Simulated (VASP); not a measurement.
# A VASP study of CsNi (AM05): structure first, properties next, part 4 of 4

What structure does CsNi take at this level, and what are its properties? The cell is generated by rule, not measured, and may not be a known phase. Left out of this account: 1 further run (elastic: elastic constants of a metal on too coarse a mesh).

VASP 6.6.1, plane waves and PAW; the level of theory is named at each step.

Still holding for the runs below: The k-mesh is coarse for a metal.

So far. Step 6 (Band structure (AM05)): Of the bands kept, 1 crosses the Fermi level on this path. Step 7 (Density of states (AM05)): The finer mesh and the other smearing move the Fermi level by -0.04 eV from the 8×8×4 run, a small shift, which tests the Fermi level alone. Of the states within 0.3 eV of the Fermi level, the largest shares in the PAW spheres are Ni d 63 %. The rest lies in smaller channels or between the spheres. The relaxed cell has a = 3.367, c = 5.255 Å (conventional setting).

## Step 8: Bands along the symmetry lines (AM05 + SOC)

This step: AM05, spin-orbit coupling, no spin polarisation; plane waves and PAW (Cs_sv, Ni); invented cell (VASP 6.6.1).

The mesh alone shows little of the dispersion and can miss band extrema, so KPOINTS_OPT adds a path through the symmetry points after the self-consistent cycle. Spin-orbit coupling needs spinors and the noncollinear program, where each band holds one electron.

File INCAR:

```
SYSTEM = CsNi
PREC = Accurate
ENCUT = 400
EDIFF = 1E-06
NELM = 100
ISMEAR = 0
SIGMA = 0.05
LREAL = .FALSE.
ALGO = Normal
GGA = AM
LNONCOLLINEAR = .TRUE.
MAGMOM = 0 0 0 0 0 0
NBANDS = 30
GGA_COMPAT = .FALSE.
LASPH = .TRUE.
LSORBIT = .TRUE.
LMAXMIX = 4
LORBIT = 11
LWAVE = .FALSE.
LCHARG = .FALSE.
```

File POSCAR:

```
CsNi
1.0
    3.3669874878      0.0000000000      0.0000000000
   -1.6834937439      2.9158967003      0.0000000000
    0.0000000000      0.0000000000      5.2547366301
Cs Ni
1 1
Direct
    0.0000000000      0.0000000000      0.5000000000
    0.0000000000      0.0000000000      0.0000000000
```

File KPOINTS:

```
Automatic mesh
0
Gamma
6 6 4
0 0 0
```

File KPOINTS_OPT:

```
Line mode
16
Line-mode
Reciprocal
  0.00000000   0.00000000   0.00000000 GAMMA
  0.50000000   0.00000000   0.00000000 M

  0.50000000   0.00000000   0.00000000 M
  0.33333333   0.33333333   0.00000000 K

  0.33333333   0.33333333   0.00000000 K
  0.00000000   0.00000000   0.00000000 GAMMA

  0.00000000   0.00000000   0.00000000 GAMMA
  0.00000000   0.00000000   0.50000000 A

  0.00000000   0.00000000   0.50000000 A
  0.50000000   0.00000000   0.50000000 L

  0.50000000   0.00000000   0.50000000 L
  0.33333333   0.33333333   0.50000000 H

  0.33333333   0.33333333   0.50000000 H
  0.00000000   0.00000000   0.50000000 A

  0.50000000   0.00000000   0.50000000 L
  0.50000000   0.00000000   0.00000000 M

  0.33333333   0.33333333   0.00000000 K
  0.33333333   0.33333333   0.50000000 H
```

The projector-augmented-wave data sets are Cs_sv and Ni (PBE family, release 64).

Started as:

```bash
mpirun -np 1 vasp_ncl
```

Log:

```text
[... set-up lines as in an earlier step ...]
 entering main loop
       N       E                     dE             d eps       ncg     rms          rms(c)
DAV:   1     0.134513024756E+03    0.13451E+03   -0.67840E+03  1260   0.102E+03
DAV:   2     0.907545210278E+01   -0.12544E+03   -0.11798E+03  1332   0.257E+02
DAV:   3    -0.394666232958E+01   -0.13022E+02   -0.12709E+02  1546   0.937E+01
DAV:   4    -0.430002130564E+01   -0.35336E+00   -0.35231E+00  1430   0.163E+01
DAV:   5    -0.430926463752E+01   -0.92433E-02   -0.92390E-02  1674   0.257E+00    0.441E+00
DAV:   6    -0.465797013126E+01   -0.34871E+00   -0.42161E+00  1522   0.286E+01    0.740E+00
DAV:   7    -0.397613710791E+01    0.68183E+00   -0.21951E+00  1566   0.201E+01    0.101E+00
DAV:   8    -0.393097175518E+01    0.45165E-01   -0.24934E-01  1548   0.319E+00    0.825E-01
DAV:   9    -0.392681066834E+01    0.41611E-02   -0.39115E-02  1584   0.246E+00    0.205E-01
DAV:  10    -0.392632673226E+01    0.48394E-03   -0.31967E-03  1672   0.431E-01    0.975E-02
DAV:  11    -0.392631448059E+01    0.12252E-04   -0.32916E-04  1548   0.192E-01    0.349E-02
DAV:  12    -0.392628608740E+01    0.28393E-04   -0.10361E-04  1592   0.939E-02    0.144E-02
DAV:  13    -0.392628857760E+01   -0.24902E-05   -0.11232E-05  1458   0.392E-02    0.356E-03
DAV:  14    -0.392628865658E+01   -0.78972E-07   -0.81989E-07  1064   0.109E-02
   1 F= -.39262887E+01 E0= -.39250072E+01  d E =-.256286E-02  mag=    -0.0000    -0.0000    -0.0000
 Start KPOINTS_OPT (optional k-point list driver)
k-point batch [1-21\144]
       N       E                     dE             ncg
DAV:   1     0.231633154373E+04   -0.44590E+04     1260
DAV:   2    -0.458251390266E+03   -0.27746E+04     1348
DAV:   3    -0.751320601902E+03   -0.29307E+03     1554
DAV:   4    -0.759147987725E+03   -0.78274E+01     1492
DAV:   5    -0.759367590992E+03   -0.21960E+00     1724
DAV:   6    -0.759373197553E+03   -0.56066E-02     1560
DAV:   7    -0.759373529161E+03   -0.33161E-03     1858
DAV:   8    -0.759373532015E+03   -0.28546E-05     1240
DAV:   9    -0.759373532048E+03   -0.33029E-07      976
[...]
k-point batch [127-144\144]
       N       E                     dE             ncg
DAV:   1     0.360955006780E+04   -0.97670E+04     1088
DAV:   2     0.134962797695E+04   -0.22599E+04     1158
DAV:   3     0.112540095008E+04   -0.22423E+03     1320
DAV:   4     0.111895601095E+04   -0.64449E+01     1306
DAV:   5     0.111877976911E+04   -0.17624E+00     1380
DAV:   6     0.111877372249E+04   -0.60466E-02     1352
DAV:   7     0.111877338243E+04   -0.34006E-03     1522
DAV:   8     0.111877337926E+04   -0.31720E-05     1004
DAV:   9     0.111877337905E+04   -0.20639E-06      826
```

Elapsed: 79 s, on 1 MPI rank of Intel Xeon 6975P-C (Granite Rapids), shared host; peak memory 0.25 GiB.

From OUTCAR (step 8):

```text
   k-points           NKPTS =     21   k-points in BZ     NKDIM =     21   number of bands    NBANDS=     30

   NELECT =      19.0000    total number of electrons

 E-fermi :   4.6667

 k-point     1 :       0.0000    0.0000    0.0000
  band No.  band energies     occupation
    ...
     16       3.6397      1.00000
     17       3.8144      1.00000
     18       3.8144      1.00000
     19       3.9161      1.00000
     20       3.9161      1.00000
     21       6.3678      0.00000
     22       6.3678      0.00000
     23       8.9730      0.00000
     24       8.9730      0.00000
     25       9.1092      0.00000
    ...

  Total       -0.1024927     -0.1024927      0.0022451      0.0000000      0.0000000      0.0000000
  in kB       -3.1830162     -3.1830162      0.0697254      0.0000000      0.0000000      0.0000000
  external PRESSURE =      -2.0987690 kB  Pullay stress =       0.0000000 kB

  FREE ENERGIE OF THE ION-ELECTRON SYSTEM (eV)
  ---------------------------------------------------
  free  energy   TOTEN  =        -3.9262886566 eV

  energy  without entropy=       -3.9237257987  energy(sigma->0) =       -3.92500723

 Spin-Orbit-Coupling matrix elements
 Ion:    1  E_soc:     -0.3409344
 Ion:    2  E_soc:     -0.0168972

 magnetization (x)
# of ion       s       p       d       tot
------------------------------------------
    1       -0.000   0.000   0.000  -0.000
    2        0.000  -0.000   0.000   0.000
--------------------------------------------------
tot         -0.000   0.000   0.000  -0.000

 magnetization (y)
# of ion       s       p       d       tot
------------------------------------------
    1        0.000   0.000   0.000   0.000
    2        0.000  -0.000  -0.000  -0.000
--------------------------------------------------
tot          0.000   0.000  -0.000  -0.000

 magnetization (z)
# of ion       s       p       d       tot
------------------------------------------
    1       -0.000  -0.000   0.000  -0.000
    2       -0.000  -0.000   0.000  -0.000
--------------------------------------------------
tot         -0.000  -0.000   0.000  -0.000

[... 7 parts as in an earlier step ...]

[... 10 further parts left out ...]
```

This run has no spin polarisation, although Ni can carry a moment. Its electron count is odd, so without a moment it is a metal by construction. LASPH is switched on together with spin-orbit coupling, so the change from the scalar run holds both.

Numbers from this step:

```
bands                   : 30
irreducible k-points    : 21
free energy (TOTEN)     : -3.926 eV
energy at zero smearing : -3.925 eV
Fermi energy            : 4.667 eV
pressure                : -0.2099 GPa
```

On-site spin-orbit energy by atom:

```csv
atom,on-site spin-orbit energy (eV)
Cs1,-0.341
Ni2,-0.017
```

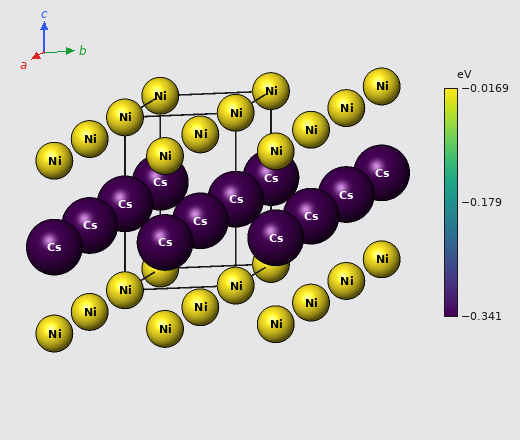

Atoms coloured by on-site spin-orbit energy. 3×2×1 cells are drawn. Some periodic images of atoms are drawn too.

The electronic bands at the labelled points (eV, zero at the Fermi level; # counts the bands kept):

```csv
point,#11,#12,#13,#14,#15,#16,#17,#18
Γ,-1.03,-1.03,-0.85,-0.85,-0.75,-0.75,1.70,1.70
M,-1.13,-1.13,-0.36,-0.36,0.51,0.51,1.29,1.29
K,-0.98,-0.98,-0.85,-0.85,1.67,1.67,3.03,3.03
Γ,-1.03,-1.03,-0.85,-0.85,-0.75,-0.75,1.70,1.70
A,-0.74,-0.74,-0.72,-0.72,0.40,0.40,0.96,0.96
L,-0.89,-0.89,-0.46,-0.46,-0.34,-0.34,0.26,0.26
H,-1.05,-1.05,-0.52,-0.52,0.91,0.91,0.93,0.93
A,-0.74,-0.74,-0.72,-0.72,0.40,0.40,0.96,0.96
jump to L,-0.89,-0.89,-0.46,-0.46,-0.34,-0.34,0.26,0.26
M,-1.13,-1.13,-0.36,-0.36,0.51,0.51,1.29,1.29
jump to K,-0.98,-0.98,-0.85,-0.85,1.67,1.67,3.03,3.03
H,-1.05,-1.05,-0.52,-0.52,0.91,0.91,0.93,0.93
```

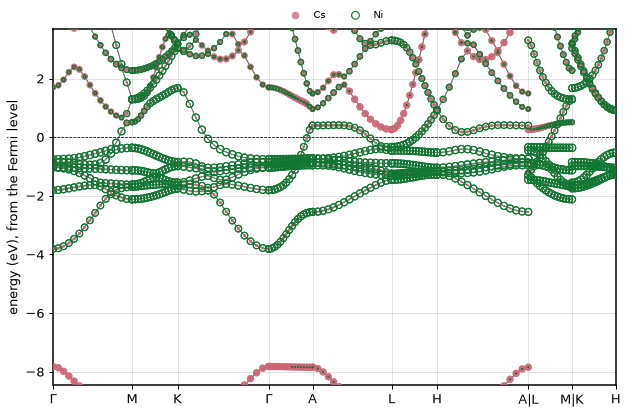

Electronic bands along the path; dots are coloured as in the legend, and their area grows with the weight.

There is no gap at this level.

## Step 9: Optical spectrum (AM05)

This step: AM05, spin-polarised from a ferromagnetic start (one magnetic atom a cell); plane waves and PAW (Cs_sv, Ni); invented cell (VASP 6.6.1).

LOPTICS sums transitions from filled to empty bands. The mesh is finer than in the run before.

File INCAR:

```
SYSTEM = CsNi
PREC = Accurate
ENCUT = 400
EDIFF = 1E-06
NELM = 100
ISMEAR = 0
SIGMA = 0.05
LREAL = .FALSE.
ALGO = Normal
GGA = AM
NBANDS = 25
ISPIN = 2
MAGMOM = 0 1
LMAXMIX = 4
LORBIT = 11
LWAVE = .FALSE.
LCHARG = .FALSE.
LOPTICS = .TRUE.
NEDOS = 1500
CSHIFT = 0.1
```

POSCAR is that of step 8.

File KPOINTS:

```
Automatic mesh
0
Gamma
11 11 6
0 0 0
```

Started as:

```bash
mpirun -np 1 vasp_std
```

Log:

```text
[... set-up lines as in an earlier step ...]
 entering main loop
       N       E                     dE             d eps       ncg     rms          rms(c)
DAV:   1     0.110556214515E+03    0.11056E+03   -0.65077E+03  6480   0.603E+02
DAV:   2     0.443418050944E+01   -0.10612E+03   -0.94854E+02  7065   0.163E+02
DAV:   3    -0.393967402193E+01   -0.83739E+01   -0.81916E+01  8026   0.500E+01
DAV:   4    -0.405342618644E+01   -0.11375E+00   -0.11364E+00  7235   0.568E+00
DAV:   5    -0.405552207699E+01   -0.20959E-02   -0.20958E-02  8105   0.810E-01    0.542E+00
DAV:   6    -0.478177010185E+01   -0.72625E+00   -0.40241E+00  7615   0.206E+01    0.993E+00
DAV:   7    -0.375642136570E+01    0.10253E+01   -0.17361E+00  7830   0.135E+01    0.156E+00
DAV:   8    -0.373094603063E+01    0.25475E-01   -0.11809E-01  9183   0.241E+00    0.122E+00
DAV:   9    -0.372209633635E+01    0.88497E-02   -0.36808E-02  8759   0.148E+00    0.375E-01
DAV:  10    -0.372212327018E+01   -0.26934E-04   -0.15961E-03  8513   0.242E-01    0.181E-01
DAV:  11    -0.372217833022E+01   -0.55060E-04   -0.89394E-04  9203   0.196E-01    0.101E-01
DAV:  12    -0.372218722147E+01   -0.88912E-05   -0.17416E-04  7757   0.875E-02    0.180E-02
DAV:  13    -0.372219624236E+01   -0.90209E-05   -0.10787E-05  7913   0.217E-02    0.814E-03
DAV:  14    -0.372219706349E+01   -0.82114E-06   -0.24856E-06  7220   0.101E-02
   1 F= -.37221971E+01 E0= -.37215146E+01  d E =-.136497E-02  mag=     0.0008
 optical routines
 imaginary and real dielectric function
 recalculating local potential from charge density
 direction            1
 direction            2
 direction            3
```

It took 36 s on 1 MPI rank; peak memory 0.31 GiB.

From OUTCAR (step 9):

```text
   k-points           NKPTS =     64   k-points in BZ     NKDIM =     64   number of bands    NBANDS=     25

   NELECT =      19.0000    total number of electrons

 E-fermi :   4.5274

 spin component 1
 k-point     1 :       0.0000    0.0000    0.0000
  band No.  band energies     occupation
    ...
      6       2.9225      1.00000
      7       3.6967      1.00000
      8       3.6967      1.00000
      9       3.8110      1.00000
     10       3.8110      1.00000
     11       6.3875      0.00000
     12       9.0524      0.00000
     13       9.0524      0.00000
     14      10.0007      0.00000
     15      13.4239      0.00000
    ...

 k-point     2 :       0.0909   -0.0000    0.0000
  band No.  band energies     occupation
    ...
      6       2.9769      1.00000
      7       3.6308      1.00000
      8       3.6857      1.00000
      9       3.7850      1.00000
     10       3.8472      1.00000
     11       6.8340      0.00000
     12       8.5485      0.00000
     13       9.4182      0.00000
     14       9.7154      0.00000
     15      13.4534      0.00000
    ...

  Total       -0.0896529     -0.0896529      0.6873613      0.0000000      0.0000000      0.0000000
  in kB       -2.7842621     -2.7842621     21.3467173      0.0000000      0.0000000      0.0000000
  external PRESSURE =       5.2593977 kB  Pullay stress =       0.0000000 kB

  FREE ENERGIE OF THE ION-ELECTRON SYSTEM (eV)
  ---------------------------------------------------
  free  energy   TOTEN  =        -3.7221970635 eV

  energy  without entropy=       -3.7208320914  energy(sigma->0) =       -3.72151458

 plasma frequency squared (from intraband transitions) (eV^2)
  --------------------------------------------------------------------------------------
       6.779       0.000      -0.000
       0.000       6.779      -0.000
       0.000       0.000       5.801

 magnetization (x)
# of ion       s       p       d       tot
------------------------------------------
    1       -0.000   0.000  -0.000  -0.000
    2       -0.000   0.000   0.000   0.000
--------------------------------------------------
tot         -0.000   0.000   0.000   0.000

[... 8 parts as in an earlier step ...]

[... 14 further parts left out ...]
```

These are independent-particle spectra without excitons or local fields, and fine structure depends on the mesh and on CSHIFT. The intraband (Drude) part is not in this spectrum.

Numbers from this step:

```yaml
bands: 25
irreducible_k_points: 64
free_energy_toten: -3.722 eV
energy_at_zero_smearing: -3.722 eV
fermi_energy: 4.527 eV
pressure: 0.5259 GPa
```

The imaginary dielectric function has structure finer than the step of the table below, so its rows give means over 1 eV, whole bins alone (the curve runs from 0 to 25.0 eV). Peaks (eV: height): xx 0.6: 26.3, 2.5: 7.98, 10.9: 8.56, 12.8: 6.18; zz 0.6: 36.9, 1.1: 19.6, 2.7: 23.2.

The imaginary dielectric function by photon energy; means over each step:

```csv
photon energy (eV),xx,zz
1,13.2,17.5
2,6.43,8.87
3,5.36,16.4
4,4.02,9.43
5,2.76,5.41
6,1.75,3.59
7,1.23,2.36
8,0.995,1.18
9,0.902,0.685
10,3.50,0.514
11,6.16,0.612
12,2.19,1.09
13,3.87,1.98
14,2.26,3.03
15,1.75,2.88
16,1.43,1.94
17,1.10,1.13
18,0.987,0.626
19,0.705,0.538
20,0.440,0.424
21,0.387,0.300
22,0.266,0.200
23,0.191,0.242
24,0.173,0.134
```

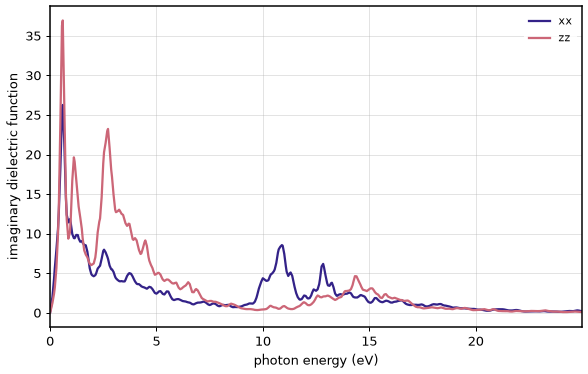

Imaginary dielectric function against photon energy.

Table of real dielectric function by photon energy:

```csv
photon energy (eV),xx,zz
0.0,25.4,31.3
2.5,4.00,15.1
5.0,1.06,-2.42
7.5,1.87,-1.22
10.0,4.74,0.755
12.5,1.60,2.37
15.0,-0.716,-0.0984
17.5,-0.402,-0.664
20.0,-0.244,-0.0703
22.5,0.141,0.258
```

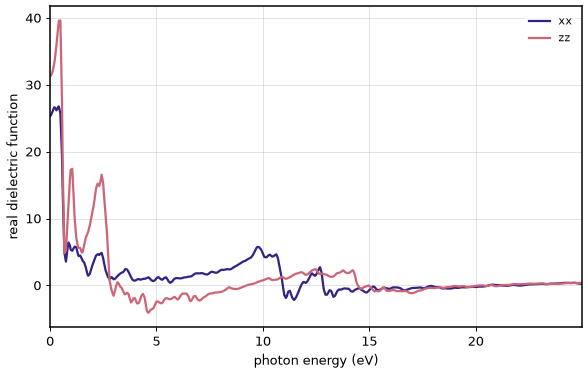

Real dielectric function, plotted against photon energy.

At these settings, which differ from those of the relaxation, the cell is under a pressure of 0.5 GPa.

## Step 10: Results

```
relaxed volume                            : 25.79 Å³/atom
relaxed conventional cell a, b, c         : 3.367, 3.367, 5.255 Å; angles 90.0, 90.0, 120.0°
space group after relaxing, within 0.02 Å : P6/mmm (No. 191)
moment of the cell (11×11×6 mesh)         : 0 μB
band gap                                  : none, a metal
DOS at the Fermi level                    : 1.70 states/eV/cell
band gap (AM05 + SOC)                     : none, a metal
```

In words: With AM05, CsNi relaxes to 25.79 Å³/atom in space group P6/mmm, comes out as a metal and loses the moments it was started with. Band structure (AM05): Of the bands kept, 1 crosses the Fermi level on this path. Bands along the symmetry lines (AM05 + SOC): Of the bands kept, 2 cross the Fermi level on this path (spinor bands, one electron each). LASPH was switched on together with spin-orbit coupling, so shifts put down to the coupling hold both changes. The k-sampling is coarse for a metal, so the Fermi level, moments, pressures and the shape of the cell carry errors. Only the typed magnetic starts were tried, so the magnetic ground state may differ and with it the other results. With an odd electron count and no spin the cell is a metal by construction. No search among competing phases was made. All values are for a static lattice at zero temperature.

[Lines on the potential files, build, host, timing and source positions are cut from VASP's logs without a mark.]

[Logs are printed without paths, hosts, clocks, repeated set-up lines and the standing remarks that a program may print on its own settings, such as how far it seeks lower states.]

[Hosts, paths, dates, database ids (printed as entryN), source tags and the programs' standing remarks are cut or masked in the printed files.]

[A measured line is paired with the nearest computed mode of its activity, which favours agreement.]

[In band tables of VASP the shares of atoms and orbitals are scaled to a sum of 1 inside the atoms' spheres.]
